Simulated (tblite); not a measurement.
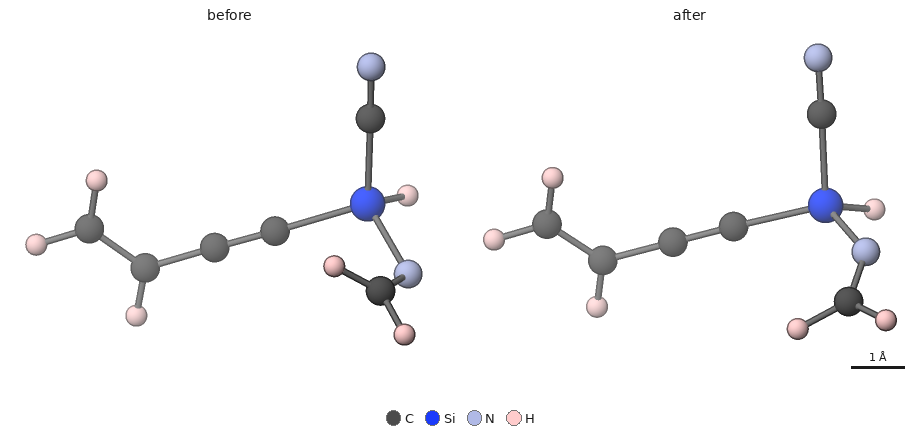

The structure of C₆H₆N₂Si before (left) and after (right) a relaxation, at one scale.

Style: ball-and-stick. Shown at a tilt.

All numbers below come from GFN2-xTB geometry optimisation, gas phase in tblite. 

**Summarise the run.**

An H atom moves most after the best rigid fit: 1.26 Å. Largest moves by element: H 1.26 Å, N 0.63 Å, C 0.29 Å, Si 0.07 Å. Some distances before and after: C–N 1.284 → 1.246 Å, N–Si 1.756 → 1.723 Å, C–Si 1.876 → 1.847 Å, C–C 1.353 → 1.329 Å. Among the angles between lasting bonds that change: Si–N–C 115.9° → 135.4°, C–Si–N 108.1° → 119.4°, C–Si–N 112.5° → 102.0°. Among other motions, groups turn about N–Si by about 60°. Over 112 geometry steps the energy falls by 0.346 eV. The run took 1.4 s on 1 thread of Arm Neoverse N1 (shared host).
